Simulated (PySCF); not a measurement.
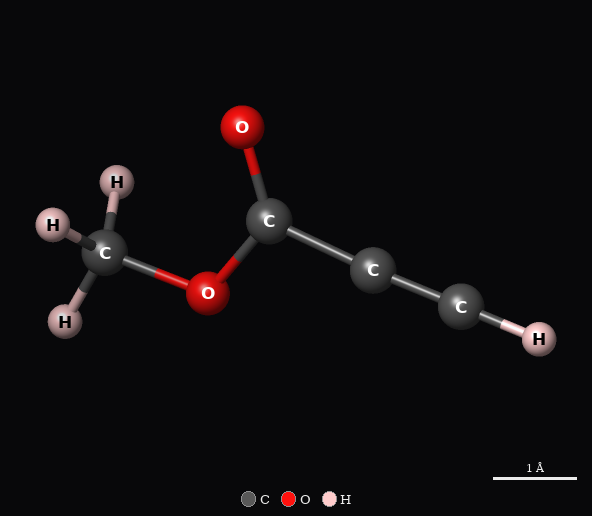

Rendered structure (ball-and-stick style).

Identify the structure.

Formula C4H4O2. Its SMILES string is `C#CC(=O)OC`. It has no ring. Among its groups: ester, alkyne. This geometry has Cs symmetry. Coordination: 2 C linear; 1 C trigonal planar; 1 O bent; 1 C tetrahedral.

More results for the same structure follow; atom numbers are the same in all pictures, views and colours differ. The geometry was computed by an optimisation with PBE0-D3(BJ)/def2-SVP. No frequency run is at hand to confirm it as a minimum.

**Charges**

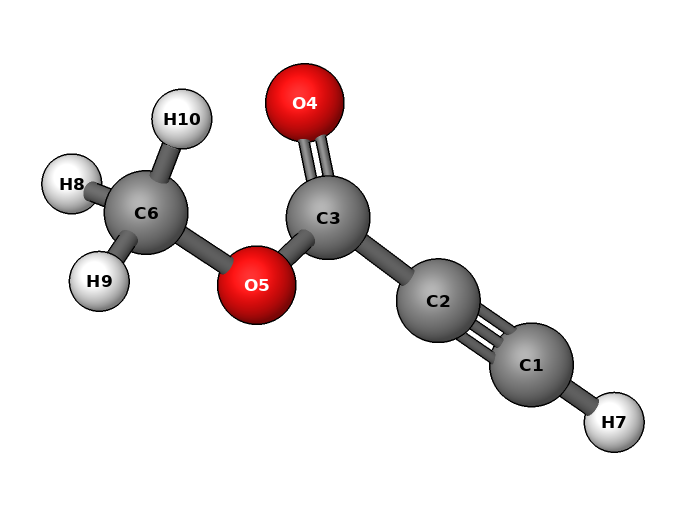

The questions are on ESP-fitted charges. No frequency run is at hand to confirm it as a minimum. Level of theory: PBE0/6-31G, gas phase (PySCF 2.14.0).

Give the ESP-fitted charges atom by atom.

```json
{"atom": "C1", "value (e)": "−0.10"}
{"atom": "C2", "value (e)": "−0.46"}
{"atom": "C3", "value (e)": "1.17"}
{"atom": "O4", "value (e)": "−0.61"}
{"atom": "O5", "value (e)": "−0.47"}
{"atom": "C6", "value (e)": "−0.16"}
{"atom": "H7", "value (e)": "0.24"}
{"atom": "H8", "value (e)": "0.12"}
{"atom": "H9", "value (e)": "0.15"}
{"atom": "H10", "value (e)": "0.12"}
```

**NMR shielding**

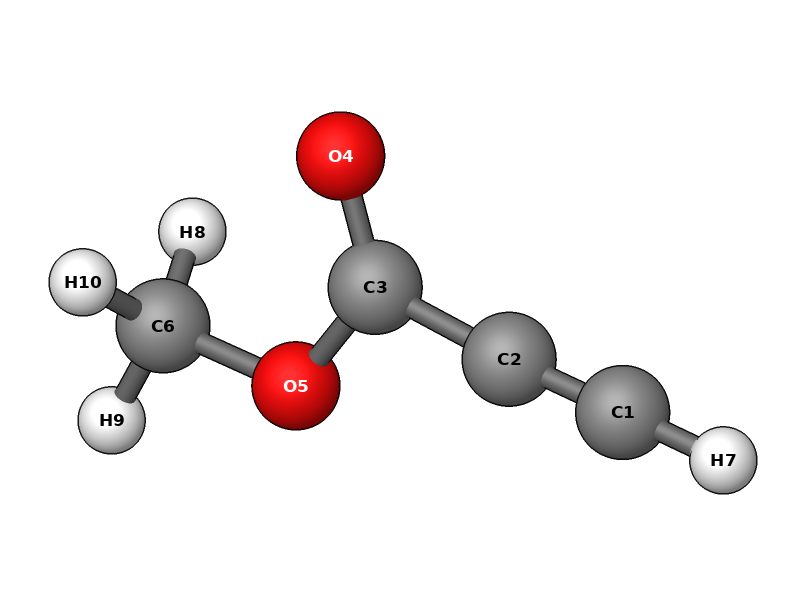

No frequency run is at hand to confirm it as a minimum. Level of theory: GIAO PBE0/6-31G NMR shielding, non-relativistic, gas phase (PySCF 2.14.0). Principal shieldings σ11 ≤ σ22 ≤ σ33, span Ω = σ33 − σ11, skew κ = 3(σiso − σ22)/Ω.

Question: Which O atom has the most anisotropic shielding?

Answer: O4, with a span of 730 ppm.

Give the shielding tensors of the O atoms.

```tsv
atom	σ11	σ22	σ33	σiso	Ω	κ
O4	−406.5	−256.0	323.7	−112.9	730.3	0.59
O5	−54.3	238.0	244.9	142.9	299.2	−0.95
```

Shieldings and span in ppm.

**Quadrupole coupling**

No frequency run is at hand to confirm it as a minimum. Electric field gradients from the ground-state density, PBE0/6-31G* (PySCF 2.14.0), non-relativistic apart from any core potentials.

Give the largest field-gradient component, the quadrupole coupling constant and the asymmetry for 17O at O4 (Q = −25.6 mb), 17O at O5 (Q = −25.6 mb), 2H at H7 (Q = 2.86 mb), 2H at H8 (Q = 2.86 mb).

```
atom  V_zz (a.u.)  e²qQ/h (MHz)     η
  O4       −1.534          9.23  0.06
  O5        1.565         −9.41  0.40
  H7        0.320         0.215  0.02
  H8        0.274         0.184  0.10
```

Wall time of the runs with 10 atoms in the input: PBE0/6-31G NMR shielding, 4.5 s; PBE0/6-31G* NMR shielding, 6.1 s; PBE0-D3(BJ)/def2-SVP geometry optimisation, 28 s. They ran on one thread of AMD EPYC 7B13. Each time covers all that its run computed. The hosts were shared, so the times are rough.
